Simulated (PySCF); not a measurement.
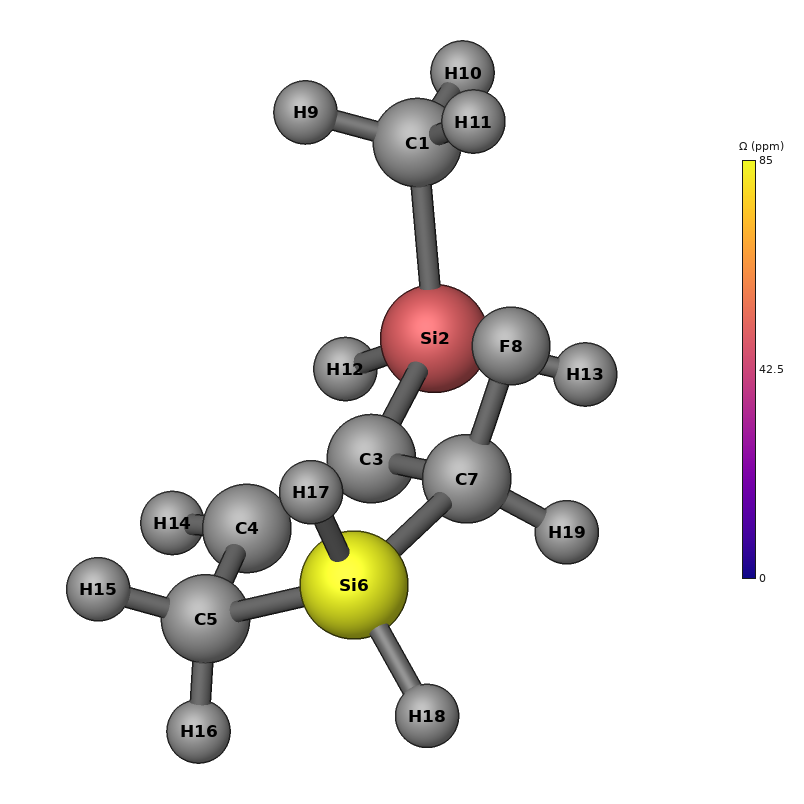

The Si atoms are coloured by the span of their shielding tensor. Computed geometry: GFN2-xTB optimisation. No frequency run is at hand to confirm it as a minimum. Level of theory: GIAO PBE0/pcSseg-1 NMR shielding, non-relativistic, gas phase (PySCF 2.14.0). Principal shieldings σ11 ≤ σ22 ≤ σ33, span Ω = σ33 − σ11, skew κ = 3(σiso − σ22)/Ω.

> Which Si atom has the most anisotropic shielding?

Si6, with a span of 85 ppm.

Give the shielding tensors of the Si atoms.

| atom | σ11 | σ22 | σ33 | σiso | Ω | κ |
| --- | --- | --- | --- | --- | --- | --- |
| Si2 | 369.2 | 393.5 | 419.0 | 393.9 | 49.8 | 0.02 |
| Si6 | 339.6 | 381.3 | 424.1 | 381.6 | 84.6 | 0.01 |

Shieldings and span in ppm.

The geometry is semi-empirical. Around Si such bond lengths and angles can be off by a tenth of an ångström or more and by several degrees, and values that hang on the shape move with them.

Run time: the PBE0/pcSseg-1 NMR shielding run behind this (19 atoms in its input) took 78 s (wall time) on one thread of Arm Neoverse N1, with a peak memory of 0.86 GiB. The host was shared, so the time is rough.
